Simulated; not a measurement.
For Ru⁺ in [Kr] 4d7, the spin moment of the 4d shell is fixed at a series of values. Theory: scalar-relativistic Kohn-Sham, PBEsol, spin-polarised, spherical densities, finite nucleus (computed with the in-house radial solver). Wanted, and plotted below: the energy and the exchange splitting.

The energy falls with the moment, to −1.45 eV at M = 3 μB, the largest moment run, in line with Hund's first rule (at fractional spins the functional's fractional-spin error adds to the fall). A fit E = −I M²/4 gives an exchange integral I of about 0.64 eV, and the exchange splitting grows nearly in proportion to M, to 1.94 eV (0.65 eV per μB).

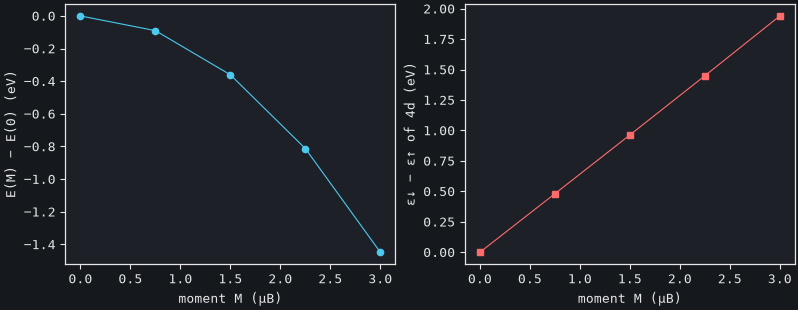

Cost: 5 timed runs behind this needed 0.18 to 0.19 s of wall time each (median 0.19 s), on one thread (processor not recorded).
